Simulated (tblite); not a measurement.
Frequency calculation of C₆H₁₃BSi

- system: C₆H₁₃BSi
- method: GFN2-xTB harmonic vibrations, gas phase (tblite 0.8.0)

It belongs to a series of runs on one base structure; here: BH inserted into a C-C bond.

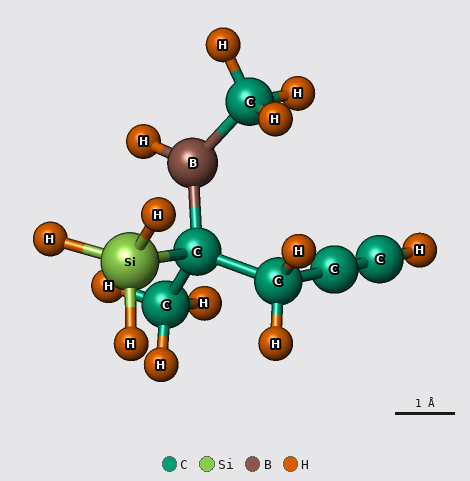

*The input geometry (ball-and-stick view, seen at a tilt).*

Bond lengths as drawn: B–C 1.56 to 1.57 Å, B–H 1.17 Å, C–C 1.20 to 1.54 Å, C–H 1.05 to 1.10 Å, C–Si 1.93 Å and H–Si 1.46 to 1.47 Å.

## The input
```
{"job": {"kind": "ir", "xc": "GFN2-xTB", "basis": "xTB"}, "charge": 0, "multiplicity": 1}
C      1.367610     2.555447     1.221072
C      1.045377     1.402740     1.214225
C      0.652140     0.009642     1.171353
C      0.245803    -0.407393    -0.257206
C      1.500889    -0.406223    -1.139751
Si    -0.409503    -2.222994    -0.167105
B     -0.963270     0.372438    -0.864973
C     -2.086294     1.023034     0.024616
H      1.649045     3.565781     1.239468
H      1.493277    -0.600926     1.518353
H     -0.177021    -0.136658     1.868719
H      1.261649    -0.692895    -2.161274
H      1.936465     0.592513    -1.161552
H      2.258854    -1.093163    -0.760505
H     -1.583086    -2.307246     0.705925
H     -0.740146    -2.727021    -1.499270
H      0.671060    -3.033820     0.407067
H     -1.049201     0.452171    -2.033958
H     -2.204999     0.569765     1.006392
H     -3.061289     1.035860    -0.458809
H     -1.816280     2.065891     0.199298
```

The first line tells a small driver script what to run in tblite; the rest is the geometry in Å.

Command:
```bash
OMP_NUM_THREADS=1 python <driver script> task.json out
```

## Output
```
mode    cm-1     km/mol
  1      50.3      1.33
  2      63.4      0.32
  3      92.9      0.14
  4     113.9      0.19
  5     126.0      0.05
  6     185.7      0.47
  7     211.0      0.25
  8     233.7      0.12
  9     233.9      0.12
 10     293.5      1.44
 11     302.0      0.06
 12     357.6      0.33
 13     411.1      0.57
 14     433.6      3.97
 15     536.2     44.80
 16     548.5     47.29
 17     590.1      4.07
 18     632.1     14.01
 19     637.4     19.52
 20     710.7      8.87
 21     768.7    160.35
 22     778.3    211.69
 23     782.1    176.90
 24     797.7    260.88
 25     848.2    222.04
 26     884.5      5.99
 27     922.4      5.26
 28     967.9     22.61
 29    1008.6      9.64
 30    1015.5      7.92
 31    1084.0      4.04
 32    1089.9     46.81
 33    1164.0     42.17
 34    1165.8     55.43
 35    1269.1     96.32
 36    1291.5      7.02
 37    1385.8     30.71
 38    1418.3      1.53
 39    1450.3      0.78
 40    1484.3      3.53
 41    1503.7      1.28
 42    1504.7      2.35
 43    1516.6      3.54
 44    2230.0    329.70
 45    2254.4    291.13
 46    2279.5    294.68
 47    2291.9     17.96
 48    2600.7    155.79
 49    2917.3     37.78
 50    2953.0     34.85
 51    2981.8     45.59
 52    2991.9     19.02
 53    3009.5     35.18
 54    3020.6     55.38
 55    3027.7     22.56
 56    3031.2     39.17
 57    3395.4      1.19
```

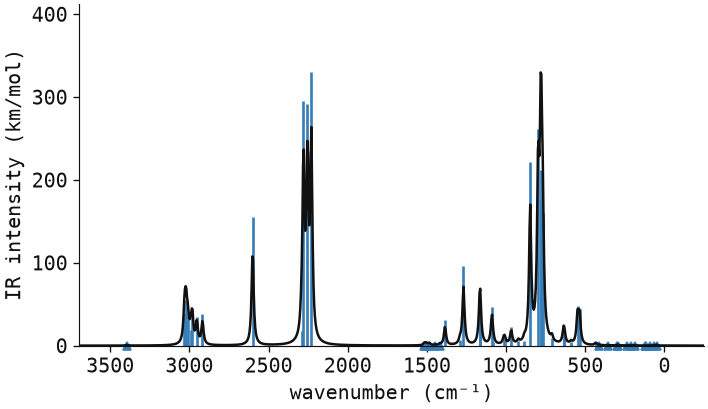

*Harmonic infrared spectrum, unscaled: sticks (degenerate modes added up, dark ones marked on the axis) with a Lorentzian envelope of 16 cm⁻¹ full width, scaled to the tallest stick.*

57 modes from 50 to 3395 cm⁻¹, none imaginary. The strongest line is at 2230 cm⁻¹ (330 km/mol).

## Key numbers

- outcome: converged
- total energy: −608.1901 eV
- zero-point energy: 102.7160 kcal/mol
- hardware: 1 CPU thread, shared host
- wall time: 1.5 s
- peak memory: 0.18 GiB

Hardware: one thread of Arm Neoverse N1. The machine was shared with other jobs.
